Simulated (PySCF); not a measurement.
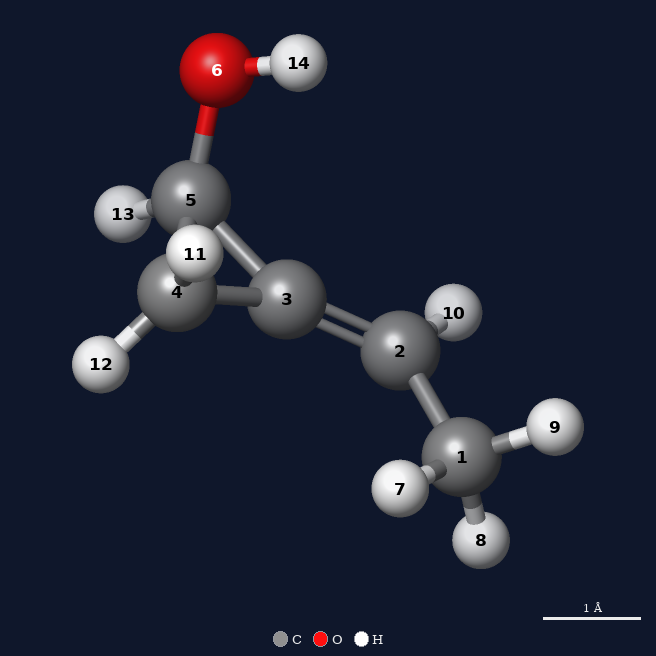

The computed structure is the end point of a PBE0-D3(BJ)/def2-SVP optimisation. No frequency run is at hand to confirm it as a minimum.

Q: How are the neighbours of atom 1 arranged?

A: C1 has 4 neighbours (C2 at 1.49, H7 at 1.10, H8 at 1.10, H9 at 1.10 Å); the arrangement is tetrahedral.

Q: How are the neighbours of atom 6 arranged?

A: O6 has 2 neighbours (C5 at 1.39, H14 at 0.96 Å); the arrangement is bent.

Q: Describe the coordination of atom 2.

A: C2 has 3 neighbours (C1 at 1.49, C3 at 1.33, H10 at 1.10 Å); the arrangement is trigonal planar.

Q: Which bond is the longest?

A: C4–C5, 1.530 Å.

Q: What is the dihedral angle C2–C3–C5–C4?

A: 171° in size, that is anti.

The PBE0-D3(BJ)/def2-SVP geometry optimisation behind this (14 atoms in its input) took 27 s (wall time) on one thread (processor not recorded).
